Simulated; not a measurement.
# Electrostatic potential of 1T-SrI₂ monolayer

1T-SrI₂ monolayer between vacuum on both sides (PBE-D3(BJ), 12 × 12 k-points in the plane). The curve is the electrostatic potential energy of an electron, averaged over planes parallel to the surface; zero is the valence edge.

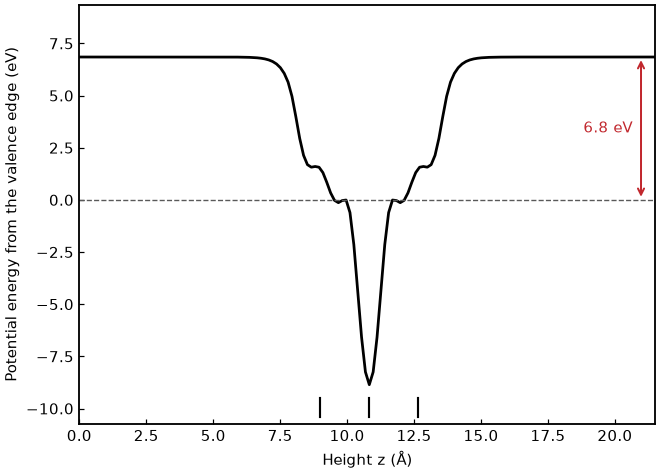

Away from the layers the potential is flat, and its height above the valence edge is the ionisation energy: 6.8 eV on both faces. The ticks at the foot mark the three atomic layers, 3.7 Å from the first to the last. Near the atoms the curve depends on how their cores are smoothed; only its flat parts count here. PBE puts the valence edge too high as a rule, so measured ionisation energies tend to be larger. Whether such a sheet can be made isn't tested here.

Values given without a source come from calculations.

Run time: 20 s on 2 threads of Arm Neoverse V2, shared host (SCF, bands and DOS, PBE-D3(BJ), SrI2, 3 atoms, k-mesh 12×12×1, cutoff 420 eV).
